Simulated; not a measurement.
**Molecular dynamics of AlH4ClO (part 1 of 4)**

The run: molecular dynamics of AlH4ClO. Method and program: RHF/cc-pVDZ.

It belongs to a series of runs on one base structure; here: dynamics from the highest image of the converged band. Figures and captions count atoms from 1; the log counts them from 0 in places.

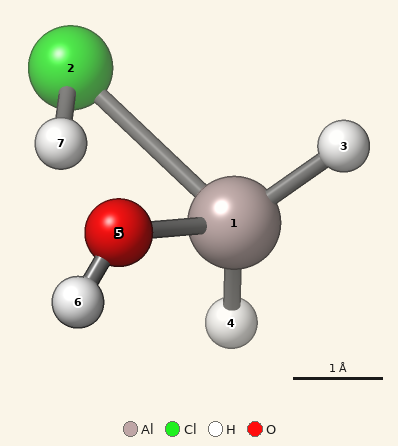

Fig. 1: The input geometry (ball-and-stick view, seen at an oblique angle; atoms are numbered from 1 in the order of the input). Sticks mark near contacts.

### Input file
```yaml
crystal:
  periodic: [false, false, false]
  atoms:
    - { symbol: Al, position_ang: [0.028274, -0.314952, -0.193806] }
    - { symbol: Cl, position_ang: [0.047162, -0.051669, 2.423491] }
    - { symbol: H, position_ang: [1.417361, 0.255936, -0.653076] }
    - { symbol: H, position_ang: [-1.388588, 0.140856, -0.711789] }
    - { symbol: O, position_ang: [0.073818, -1.975515, 0.536252] }
    - { symbol: H, position_ang: [-0.539358, -2.673438, 0.353057] }
    - { symbol: H, position_ang: [0.05093, -1.319619, 1.790171] }
basis:
  gaussian: { orbitals: cc-pVDZ }
hamiltonian:
  xc: hf
md:
  timestep: 0.5
  n_steps: 200
  ensemble: nve
  temperature: 300.0
  initial_velocities: maxwell_boltzmann
  seed: 9743
```

Run on 1 thread of Arm Neoverse V1, 24 GiB of memory available, shared host.

Launch command:
```bash
dft run input.yaml --threads 1 --pin off --max-ram 2048MiB --backend cpu --events-out ev --progress --plain --runs-dir out
```

### Log
```
Engine: dft, aarch64-unknown-linux-gnu
Functional definition: HF
  exchange = exact_x
  correlation = 0
764 factors; integrals over basis functions are off by at most 4.1e-4 eV
mean field evaluation 1: about -21186.1361 eV, gradient 3.1e1 eV
mean field evaluation 2: about -21186.1811 eV, gradient 3.1e1 eV
mean field evaluation 4: about -21188.2017 eV, gradient 2.3e0 eV
mean field evaluation 8: about -21188.2263 eV, gradient 8.0e-5 eV
mean field -21188.22630641 eV, -778.6529548650 hartree, gradient 2.3e-5 eV, S^2 0.000000; 0 other end points of the search recorded, 0 dependent functions left out
the calculation of the forces begins
reference -21188.22630641 eV, -778.6529548650 hartree; 21, 21 occupied and 49, 49 virtual orbitals, 764 factors
md step     0: t =     0.00 fs  T =   300.0 K  F+E_penalty+E_count = -21188.22630641 eV  E_kin = 0.193890 eV  conserved = -21188.03241641 eV  (33 SCF iters)
these checks for a lower state are left out or cut short: starts, cluster_reference, orbital_swaps, neighbouring_geometries, increment
764 factors; integrals over basis functions are off by at most 4.1e-4 eV
mean field evaluation 16: about -21188.2190 eV, gradient 3.3e-3 eV
mean field -21188.21899603 eV, -778.6526862134 hartree, gradient 3.5e-5 eV, S^2 0.000000; 0 other end points of the search recorded, 0 dependent functions left out
the calculation of the forces begins
reference -21188.21899603 eV, -778.6526862134 hartree; 21, 21 occupied and 49, 49 virtual orbitals, 764 factors
md step     1: t =     0.50 fs  T =   289.0 K  F+E_penalty+E_count = -21188.21899603 eV  E_kin = 0.186767 eV  conserved = -21188.03222867 eV  (32 SCF iters)
[... from here on the SCF iterations and repeated set-up lines of each step are left out, up to the last step ...]
md step     2: t =     1.00 fs  T =   260.5 K  F+E_penalty+E_count = -21188.20005945 eV  E_kin = 0.168375 eV  conserved = -21188.03168465 eV  (33 SCF iters)
md step     3: t =     1.50 fs  T =   227.0 K  F+E_penalty+E_count = -21188.17783397 eV  E_kin = 0.146716 eV  conserved = -21188.03111804 eV  (33 SCF iters)
md step     4: t =     2.00 fs  T =   201.1 K  F+E_penalty+E_count = -21188.16088421 eV  E_kin = 0.129960 eV  conserved = -21188.03092373 eV  (32 SCF iters)
md step     5: t =     2.50 fs  T =   187.3 K  F+E_penalty+E_count = -21188.15222024 eV  E_kin = 0.121032 eV  conserved = -21188.03118841 eV  (32 SCF iters)
md step     6: t =     3.00 fs  T =   180.1 K  F+E_penalty+E_count = -21188.14801308 eV  E_kin = 0.116398 eV  conserved = -21188.03161516 eV  (32 SCF iters)
md step     7: t =     3.50 fs  T =   170.2 K  F+E_penalty+E_count = -21188.14186691 eV  E_kin = 0.110029 eV  conserved = -21188.03183825 eV  (32 SCF iters)
md step     8: t =     4.00 fs  T =   152.5 K  F+E_penalty+E_count = -21188.13026134 eV  E_kin = 0.098535 eV  conserved = -21188.03172592 eV  (33 SCF iters)
md step     9: t =     4.50 fs  T =   128.9 K  F+E_penalty+E_count = -21188.11471879 eV  E_kin = 0.083325 eV  conserved = -21188.03139407 eV  (33 SCF iters)
md step    10: t =     5.00 fs  T =   107.0 K  F+E_penalty+E_count = -21188.10022978 eV  E_kin = 0.069181 eV  conserved = -21188.03104877 eV  (32 SCF iters)
md step    11: t =     5.50 fs  T =    94.8 K  F+E_penalty+E_count = -21188.09212539 eV  E_kin = 0.061270 eV  conserved = -21188.03085587 eV  (33 SCF iters)
md step    12: t =     6.00 fs  T =    96.7 K  F+E_penalty+E_count = -21188.09342095 eV  E_kin = 0.062525 eV  conserved = -21188.03089627 eV  (32 SCF iters)
md step    13: t =     6.50 fs  T =   111.9 K  F+E_penalty+E_count = -21188.10345909 eV  E_kin = 0.072291 eV  conserved = -21188.03116793 eV  (32 SCF iters)
md step    14: t =     7.00 fs  T =   133.6 K  F+E_penalty+E_count = -21188.11793147 eV  E_kin = 0.086341 eV  conserved = -21188.03159048 eV  (32 SCF iters)
md step    15: t =     7.50 fs  T =   152.0 K  F+E_penalty+E_count = -21188.13021895 eV  E_kin = 0.098213 eV  conserved = -21188.03200564 eV  (32 SCF iters)
md step    16: t =     8.00 fs  T =   157.5 K  F+E_penalty+E_count = -21188.13396884 eV  E_kin = 0.101766 eV  conserved = -21188.03220316 eV  (32 SCF iters)
md step    17: t =     8.50 fs  T =   146.0 K  F+E_penalty+E_count = -21188.12637158 eV  E_kin = 0.094353 eV  conserved = -21188.03201831 eV  (33 SCF iters)
md step    18: t =     9.00 fs  T =   122.3 K  F+E_penalty+E_count = -21188.11053775 eV  E_kin = 0.079045 eV  conserved = -21188.03149273 eV  (33 SCF iters)
md step    19: t =     9.50 fs  T =    98.5 K  F+E_penalty+E_count = -21188.09463129 eV  E_kin = 0.063684 eV  conserved = -21188.03094729 eV  (32 SCF iters)
md step    20: t =    10.00 fs  T =    86.9 K  F+E_penalty+E_count = -21188.08693676 eV  E_kin = 0.056157 eV  conserved = -21188.03077961 eV  (33 SCF iters)
md step    21: t =    10.50 fs  T =    91.1 K  F+E_penalty+E_count = -21188.08999916 eV  E_kin = 0.058903 eV  conserved = -21188.03109633 eV  (32 SCF iters)
md step    22: t =    11.00 fs  T =   104.4 K  F+E_penalty+E_count = -21188.09906703 eV  E_kin = 0.067459 eV  conserved = -21188.03160822 eV  (32 SCF iters)
md step    23: t =    11.50 fs  T =   115.1 K  F+E_penalty+E_count = -21188.10630232 eV  E_kin = 0.074377 eV  conserved = -21188.03192539 eV  (33 SCF iters)
md step    24: t =    12.00 fs  T =   115.6 K  F+E_penalty+E_count = -21188.10661995 eV  E_kin = 0.074743 eV  conserved = -21188.03187734 eV  (33 SCF iters)
md step    25: t =    12.50 fs  T =   106.6 K  F+E_penalty+E_count = -21188.10045626 eV  E_kin = 0.068901 eV  conserved = -21188.03155571 eV  (32 SCF iters)
md step    26: t =    13.00 fs  T =    95.0 K  F+E_penalty+E_count = -21188.09258246 eV  E_kin = 0.061416 eV  conserved = -21188.03116642 eV  (33 SCF iters)
md step    27: t =    13.50 fs  T =    89.9 K  F+E_penalty+E_count = -21188.08899185 eV  E_kin = 0.058099 eV  conserved = -21188.03089317 eV  (33 SCF iters)
md step    28: t =    14.00 fs  T =    97.7 K  F+E_penalty+E_count = -21188.09396939 eV  E_kin = 0.063127 eV  conserved = -21188.03084276 eV  (32 SCF iters)
md step    29: t =    14.50 fs  T =   119.6 K  F+E_penalty+E_count = -21188.10832389 eV  E_kin = 0.077285 eV  conserved = -21188.03103905 eV  (33 SCF iters)
md step    30: t =    15.00 fs  T =   150.9 K  F+E_penalty+E_count = -21188.12897429 eV  E_kin = 0.097548 eV  conserved = -21188.03142647 eV  (33 SCF iters)
md step    31: t =    15.50 fs  T =   182.6 K  F+E_penalty+E_count = -21188.14988147 eV  E_kin = 0.118016 eV  conserved = -21188.03186583 eV  (32 SCF iters)
md step    32: t =    16.00 fs  T =   204.5 K  F+E_penalty+E_count = -21188.16431859 eV  E_kin = 0.132167 eV  conserved = -21188.03215141 eV  (33 SCF iters)
md step    33: t =    16.50 fs  T =   210.4 K  F+E_penalty+E_count = -21188.16810027 eV  E_kin = 0.136009 eV  conserved = -21188.03209158 eV  (32 SCF iters)
md step    34: t =    17.00 fs  T =   202.3 K  F+E_penalty+E_count = -21188.16241080 eV  E_kin = 0.130746 eV  conserved = -21188.03166441 eV  (33 SCF iters)
md step    35: t =    17.50 fs  T =   190.0 K  F+E_penalty+E_count = -21188.15392206 eV  E_kin = 0.122796 eV  conserved = -21188.03112613 eV  (32 SCF iters)
md step    36: t =    18.00 fs  T =   185.6 K  F+E_penalty+E_count = -21188.15082410 eV  E_kin = 0.119953 eV  conserved = -21188.03087101 eV  (32 SCF iters)
md step    37: t =    18.50 fs  T =   194.9 K  F+E_penalty+E_count = -21188.15701499 eV  E_kin = 0.125940 eV  conserved = -21188.03107535 eV  (32 SCF iters)
md step    38: t =    19.00 fs  T =   213.6 K  F+E_penalty+E_count = -21188.16954385 eV  E_kin = 0.138025 eV  conserved = -21188.03151901 eV  (32 SCF iters)
md step    39: t =    19.50 fs  T =   232.0 K  F+E_penalty+E_count = -21188.18178944 eV  E_kin = 0.149972 eV  conserved = -21188.03181774 eV  (33 SCF iters)
md step    40: t =    20.00 fs  T =   243.5 K  F+E_penalty+E_count = -21188.18913467 eV  E_kin = 0.157369 eV  conserved = -21188.03176566 eV  (32 SCF iters)
md step    41: t =    20.50 fs  T =   248.8 K  F+E_penalty+E_count = -21188.19220853 eV  E_kin = 0.160782 eV  conserved = -21188.03142665 eV  (33 SCF iters)
md step    42: t =    21.00 fs  T =   255.5 K  F+E_penalty+E_count = -21188.19612833 eV  E_kin = 0.165126 eV  conserved = -21188.03100268 eV  (31 SCF iters)
md step    43: t =    21.50 fs  T =   273.6 K  F+E_penalty+E_count = -21188.20749224 eV  E_kin = 0.176807 eV  conserved = -21188.03068506 eV  (32 SCF iters)
md step    44: t =    22.00 fs  T =   310.7 K  F+E_penalty+E_count = -21188.23136630 eV  E_kin = 0.200776 eV  conserved = -21188.03059051 eV  (32 SCF iters)
md step    45: t =    22.50 fs  T =   369.2 K  F+E_penalty+E_count = -21188.26939361 eV  E_kin = 0.238637 eV  conserved = -21188.03075697 eV  (31 SCF iters)
md step    46: t =    23.00 fs  T =   445.7 K  F+E_penalty+E_count = -21188.31918960 eV  E_kin = 0.288026 eV  conserved = -21188.03116323 eV  (32 SCF iters)
md step    47: t =    23.50 fs  T =   530.8 K  F+E_penalty+E_count = -21188.37480387 eV  E_kin = 0.343057 eV  conserved = -21188.03174715 eV  (22 SCF iters)
md step    48: t =    24.00 fs  T =   612.0 K  F+E_penalty+E_count = -21188.42794309 eV  E_kin = 0.395504 eV  conserved = -21188.03243923 eV  (31 SCF iters)
md step    49: t =    24.50 fs  T =   674.9 K  F+E_penalty+E_count = -21188.46938677 eV  E_kin = 0.436162 eV  conserved = -21188.03322489 eV  (32 SCF iters)
md step    50: t =    25.00 fs  T =   704.8 K  F+E_penalty+E_count = -21188.48965020 eV  E_kin = 0.455483 eV  conserved = -21188.03416755 eV  (31 SCF iters)
md step    51: t =    25.50 fs  T =   686.2 K  F+E_penalty+E_count = -21188.47868795 eV  E_kin = 0.443506 eV  conserved = -21188.03518146 eV  (31 SCF iters)
md step    52: t =    26.00 fs  T =   607.5 K  F+E_penalty+E_count = -21188.42810899 eV  E_kin = 0.392642 eV  conserved = -21188.03546714 eV  (31 SCF iters)
md step    53: t =    26.50 fs  T =   479.0 K  F+E_penalty+E_count = -21188.34312862 eV  E_kin = 0.309598 eV  conserved = -21188.03353110 eV  (31 SCF iters)
md step    54: t =    27.00 fs  T =   358.8 K  F+E_penalty+E_count = -21188.26130146 eV  E_kin = 0.231884 eV  conserved = -21188.02941745 eV  (32 SCF iters)
md step    55: t =    27.50 fs  T =   339.5 K  F+E_penalty+E_count = -21188.24639289 eV  E_kin = 0.219425 eV  conserved = -21188.02696831 eV  (32 SCF iters)
md step    56: t =    28.00 fs  T =   469.6 K  F+E_penalty+E_count = -21188.33314012 eV  E_kin = 0.303510 eV  conserved = -21188.02962987 eV  (31 SCF iters)
md step    57: t =    28.50 fs  T =   692.4 K  F+E_penalty+E_count = -21188.48220193 eV  E_kin = 0.447488 eV  conserved = -21188.03471422 eV  (31 SCF iters)
md step    58: t =    29.00 fs  T =   895.9 K  F+E_penalty+E_count = -21188.61656116 eV  E_kin = 0.579039 eV  conserved = -21188.03752230 eV  (31 SCF iters)
md step    59: t =    29.50 fs  T =  1006.6 K  F+E_penalty+E_count = -21188.68767927 eV  E_kin = 0.650536 eV  conserved = -21188.03714304 eV  (31 SCF iters)
md step    60: t =    30.00 fs  T =  1018.0 K  F+E_penalty+E_count = -21188.69326577 eV  E_kin = 0.657959 eV  conserved = -21188.03530714 eV  (31 SCF iters)
md step    61: t =    30.50 fs  T =   962.2 K  F+E_penalty+E_count = -21188.65542858 eV  E_kin = 0.621883 eV  conserved = -21188.03354600 eV  (31 SCF iters)
md step    62: t =    31.00 fs  T =   875.2 K  F+E_penalty+E_count = -21188.59807171 eV  E_kin = 0.565665 eV  conserved = -21188.03240713 eV  (31 SCF iters)
md step    63: t =    31.50 fs  T =   782.5 K  F+E_penalty+E_count = -21188.53754928 eV  E_kin = 0.505738 eV  conserved = -21188.03181093 eV  (33 SCF iters)
md step    64: t =    32.00 fs  T =   698.6 K  F+E_penalty+E_count = -21188.48295075 eV  E_kin = 0.451503 eV  conserved = -21188.03144733 eV  (31 SCF iters)
md step    65: t =    32.50 fs  T =   633.3 K  F+E_penalty+E_count = -21188.44030195 eV  E_kin = 0.409295 eV  conserved = -21188.03100692 eV  (33 SCF iters)
md step    66: t =    33.00 fs  T =   598.2 K  F+E_penalty+E_count = -21188.41694562 eV  E_kin = 0.386598 eV  conserved = -21188.03034758 eV  (32 SCF iters)
md step    67: t =    33.50 fs  T =   609.3 K  F+E_penalty+E_count = -21188.42339844 eV  E_kin = 0.393776 eV  conserved = -21188.02962293 eV  (32 SCF iters)
md step    68: t =    34.00 fs  T =   683.2 K  F+E_penalty+E_count = -21188.47083588 eV  E_kin = 0.441578 eV  conserved = -21188.02925772 eV  (32 SCF iters)
md step    69: t =    34.50 fs  T =   827.8 K  F+E_penalty+E_count = -21188.56473805 eV  E_kin = 0.535006 eV  conserved = -21188.02973239 eV  (31 SCF iters)
md step    70: t =    35.00 fs  T =  1031.2 K  F+E_penalty+E_count = -21188.69789647 eV  E_kin = 0.666494 eV  conserved = -21188.03140289 eV  (32 SCF iters)
md step    71: t =    35.50 fs  T =  1254.8 K  F+E_penalty+E_count = -21188.84549716 eV  E_kin = 0.810967 eV  conserved = -21188.03453044 eV  (31 SCF iters)
md step    72: t =    36.00 fs  T =  1428.8 K  F+E_penalty+E_count = -21188.96253911 eV  E_kin = 0.923455 eV  conserved = -21188.03908427 eV  (31 SCF iters)
md step    73: t =    36.50 fs  T =  1461.1 K  F+E_penalty+E_count = -21188.98778571 eV  E_kin = 0.944325 eV  conserved = -21188.04346063 eV  (31 SCF iters)
md step    74: t =    37.00 fs  T =  1284.6 K  F+E_penalty+E_count = -21188.87294003 eV  E_kin = 0.830248 eV  conserved = -21188.04269242 eV  (31 SCF iters)
md step    75: t =    37.50 fs  T =   963.8 K  F+E_penalty+E_count = -21188.65500898 eV  E_kin = 0.622881 eV  conserved = -21188.03212753 eV  (32 SCF iters)
md step    76: t =    38.00 fs  T =   748.6 K  F+E_penalty+E_count = -21188.50449511 eV  E_kin = 0.483839 eV  conserved = -21188.02065575 eV  (31 SCF iters)
md step    77: t =    38.50 fs  T =   865.8 K  F+E_penalty+E_count = -21188.58470414 eV  E_kin = 0.559592 eV  conserved = -21188.02511253 eV  (32 SCF iters)
md step    78: t =    39.00 fs  T =  1228.2 K  F+E_penalty+E_count = -21188.83281352 eV  E_kin = 0.793805 eV  conserved = -21188.03900872 eV  (31 SCF iters)
md step    79: t =    39.50 fs  T =  1542.9 K  F+E_penalty+E_count = -21189.04258947 eV  E_kin = 0.997160 eV  conserved = -21188.04542950 eV  (32 SCF iters)
md step    80: t =    40.00 fs  T =  1631.5 K  F+E_penalty+E_count = -21189.09748679 eV  E_kin = 1.054468 eV  conserved = -21188.04301906 eV  (31 SCF iters)
md step    81: t =    40.50 fs  T =  1509.2 K  F+E_penalty+E_count = -21189.01306432 eV  E_kin = 0.975370 eV  conserved = -21188.03769391 eV  (31 SCF iters)
md step    82: t =    41.00 fs  T =  1280.1 K  F+E_penalty+E_count = -21188.86025870 eV  E_kin = 0.827306 eV  conserved = -21188.03295276 eV  (31 SCF iters)
md step    83: t =    41.50 fs  T =  1050.9 K  F+E_penalty+E_count = -21188.70902459 eV  E_kin = 0.679224 eV  conserved = -21188.02980064 eV  (31 SCF iters)
md step    84: t =    42.00 fs  T =   897.0 K  F+E_penalty+E_count = -21188.60805977 eV  E_kin = 0.579719 eV  conserved = -21188.02834065 eV  (33 SCF iters)
md step    85: t =    42.50 fs  T =   854.9 K  F+E_penalty+E_count = -21188.58079494 eV  E_kin = 0.552540 eV  conserved = -21188.02825522 eV  (32 SCF iters)
md step    86: t =    43.00 fs  T =   928.6 K  F+E_penalty+E_count = -21188.62919796 eV  E_kin = 0.600179 eV  conserved = -21188.02901928 eV  (32 SCF iters)
md step    87: t =    43.50 fs  T =  1099.8 K  F+E_penalty+E_count = -21188.74120408 eV  E_kin = 0.710824 eV  conserved = -21188.03037978 eV  (33 SCF iters)
md step    88: t =    44.00 fs  T =  1333.8 K  F+E_penalty+E_count = -21188.89472005 eV  E_kin = 0.862030 eV  conserved = -21188.03268981 eV  (32 SCF iters)
md step    89: t =    44.50 fs  T =  1573.4 K  F+E_penalty+E_count = -21189.05354957 eV  E_kin = 1.016906 eV  conserved = -21188.03664364 eV  (31 SCF iters)
md step    90: t =    45.00 fs  T =  1729.6 K  F+E_penalty+E_count = -21189.15993499 eV  E_kin = 1.117872 eV  conserved = -21188.04206322 eV  (31 SCF iters)
md step    91: t =    45.50 fs  T =  1698.1 K  F+E_penalty+E_count = -21189.14298940 eV  E_kin = 1.097511 eV  conserved = -21188.04547800 eV  (32 SCF iters)
md step    92: t =    46.00 fs  T =  1448.2 K  F+E_penalty+E_count = -21188.97560301 eV  E_kin = 0.935958 eV  conserved = -21188.03964533 eV  (31 SCF iters)
md step    93: t =    46.50 fs  T =  1152.5 K  F+E_penalty+E_count = -21188.76975781 eV  E_kin = 0.744876 eV  conserved = -21188.02488192 eV  (31 SCF iters)
md step    94: t =    47.00 fs  T =  1118.8 K  F+E_penalty+E_count = -21188.74376679 eV  E_kin = 0.723048 eV  conserved = -21188.02071855 eV  (32 SCF iters)
md step    95: t =    47.50 fs  T =  1422.8 K  F+E_penalty+E_count = -21188.95429658 eV  E_kin = 0.919579 eV  conserved = -21188.03471726 eV  (31 SCF iters)
md step    96: t =    48.00 fs  T =  1789.0 K  F+E_penalty+E_count = -21189.20249347 eV  E_kin = 1.156248 eV  conserved = -21188.04624518 eV  (32 SCF iters)
md step    97: t =    48.50 fs  T =  1944.6 K  F+E_penalty+E_count = -21189.30231320 eV  E_kin = 1.256804 eV  conserved = -21188.04550945 eV  (31 SCF iters)
md step    98: t =    49.00 fs  T =  1856.1 K  F+E_penalty+E_count = -21189.23858309 eV  E_kin = 1.199616 eV  conserved = -21188.03896701 eV  (31 SCF iters)
md step    99: t =    49.50 fs  T =  1642.1 K  F+E_penalty+E_count = -21189.09436228 eV  E_kin = 1.061264 eV  conserved = -21188.03309840 eV  (32 SCF iters)
md step   100: t =    50.00 fs  T =  1429.8 K  F+E_penalty+E_count = -21188.95407917 eV  E_kin = 0.924069 eV  conserved = -21188.03000971 eV  (31 SCF iters)
md step   101: t =    50.50 fs  T =  1293.8 K  F+E_penalty+E_count = -21188.86533742 eV  E_kin = 0.836190 eV  conserved = -21188.02914761 eV  (33 SCF iters)
md step   102: t =    51.00 fs  T =  1258.7 K  F+E_penalty+E_count = -21188.84278793 eV  E_kin = 0.813530 eV  conserved = -21188.02925811 eV  (32 SCF iters)
md step   103: t =    51.50 fs  T =  1323.5 K  F+E_penalty+E_count = -21188.88506190 eV  E_kin = 0.855402 eV  conserved = -21188.02966003 eV  (32 SCF iters)
md step   104: t =    52.00 fs  T =  1476.6 K  F+E_penalty+E_count = -21188.98491270 eV  E_kin = 0.954341 eV  conserved = -21188.03057187 eV  (32 SCF iters)
md step   105: t =    52.50 fs  T =  1692.6 K  F+E_penalty+E_count = -21189.12669044 eV  E_kin = 1.093901 eV  conserved = -21188.03278901 eV  (32 SCF iters)
md step   106: t =    53.00 fs  T =  1916.5 K  F+E_penalty+E_count = -21189.27571587 eV  E_kin = 1.238657 eV  conserved = -21188.03705865 eV  (31 SCF iters)
md step   107: t =    53.50 fs  T =  2053.9 K  F+E_penalty+E_count = -21189.37016483 eV  E_kin = 1.327407 eV  conserved = -21188.04275784 eV  (32 SCF iters)
```

Cost: the run behind this (7 atoms in its input) took 3.6 min (wall time) on one thread of Arm Neoverse V1. The machine was shared with other jobs. The program was a development build.
